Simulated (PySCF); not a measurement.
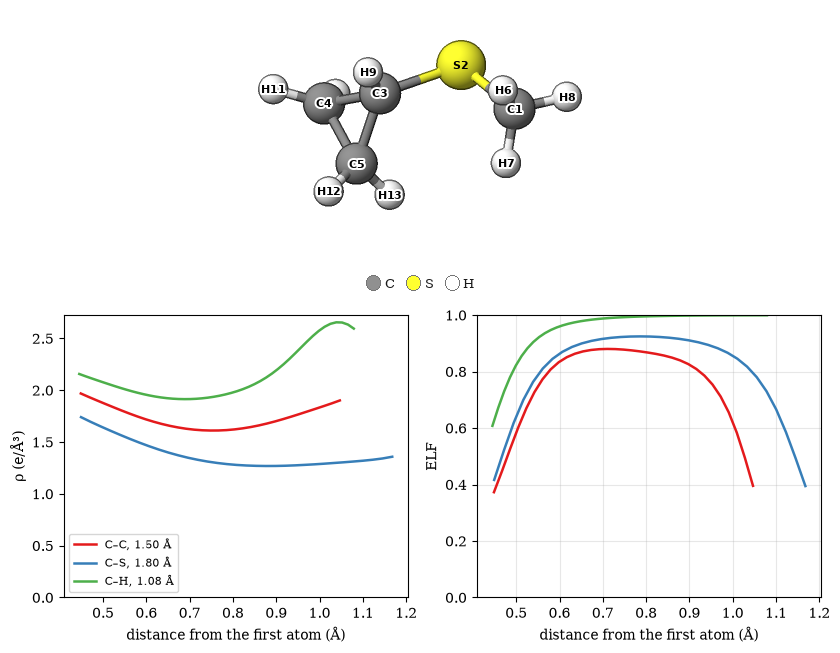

Figure 1: C4H8S. Total electron density and electron localisation function along straight lines between neighbouring atoms. The curves leave out the atomic cores. The structure is drawn too.

Geometry: GFN2-xTB, NEB image 0 of 0 to 8.

The calculation used PySCF 2.14.0, PBE0/pcSseg-1, SCF density, gas phase, non-relativistic.

```xyz
13

C     2.1953   -0.2734    0.0231
S     0.9001   -0.2149   -1.2507
C    -0.3929    0.5588   -0.2728
C    -1.8150    0.1957   -0.5581
C    -1.1628   -0.2765    0.7034
H     2.4410    0.7378    0.3355
H     1.8448   -0.8600    0.8673
H     3.0613   -0.7451   -0.4283
H    -0.1560    1.5837   -0.0177
H    -1.9972   -0.5312   -1.3342
H    -2.5587    0.9764   -0.5036
H    -1.4518    0.1734    1.6417
H    -0.9126   -1.3243    0.7768
```

### Compare the contacts.

C–C (1.50 Å): ρ is about 1.6 e/Å³ halfway; the ELF peaks at about 0.90 between the atoms (a covalent bond).
C–S (1.80 Å): ρ is about 1.3 e/Å³ halfway; the ELF peaks at about 0.90 between the atoms, as expected for localised, covalent bonding.
C–H (1.08 Å): ρ at the midpoint is about 2 e/Å³; the ELF climbs to about 1 towards the hydrogen, as it does in any bond to H (an ordinary covalent bond to hydrogen).

Timing: the PBE0/pcSseg-1 NMR shielding run behind this (13 atoms in its input) took 13 s (wall time) on one thread of Intel Xeon Platinum 8375C, with a peak memory of 0.65 GiB. The host was shared with other jobs, which can slow a run.
